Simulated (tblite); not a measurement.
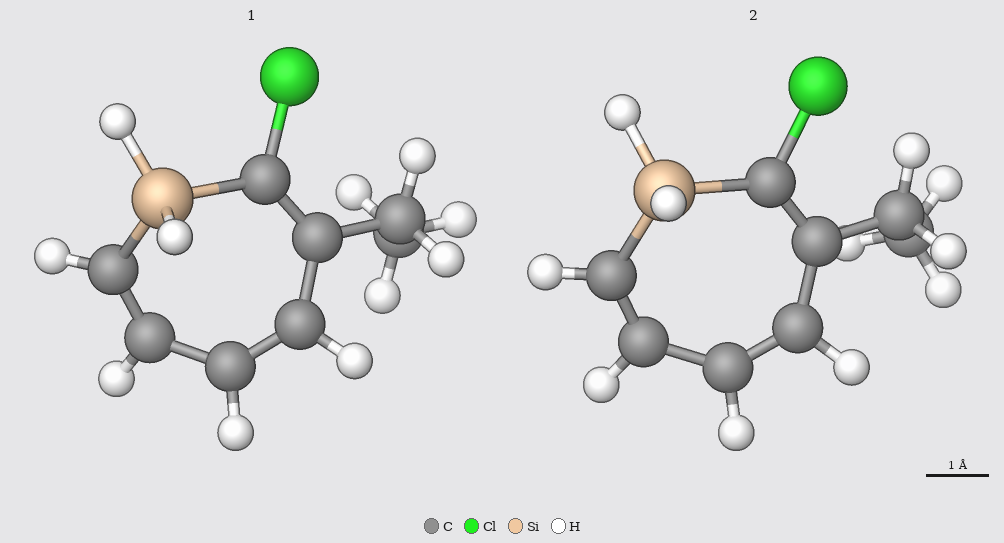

Two geometries of C₈H₁₁ClSi, drawn at one scale. One is the start of a relaxation, the other its converged end. The picture is a ball-and-stick view, seen at a tilt.

All numbers below come from GFN2-xTB geometry optimisation, gas phase (tblite). 

> Which geometry has the lower energy?

Structure 1 is the relaxed one. An H atom moves most after the best rigid fit: 0.98 Å. By element the largest moves are H 0.98 Å, Cl 0.56 Å, C 0.39 Å, Si 0.17 Å. Near-neighbour distances that change, for instance: Cl–H 2.006 → 2.522 Å, C–Cl 2.695 → 3.046 Å, C–C 1.479 → 1.509 Å, C–C 1.317 → 1.346 Å. Among the angles between lasting bonds that change: C–C–C 115.4° → 123.2°, H–C–H 115.8° → 108.6°, C–Si–C 108.5° → 102.0°. Among other motions, torsion angles change about C–C by about 40°, C–Si by about 25°, C–Si by about 25°. After 127 geometry steps the energy has fallen by 70.1 kJ/mol.

Timing: the GFN2-xTB geometry optimisation behind this (21 atoms in its input) took 4.5 s of wall time on one thread of Intel Xeon at 2.5 GHz, with a peak memory of 0.18 GiB. The host was shared with other jobs, which can slow a run.
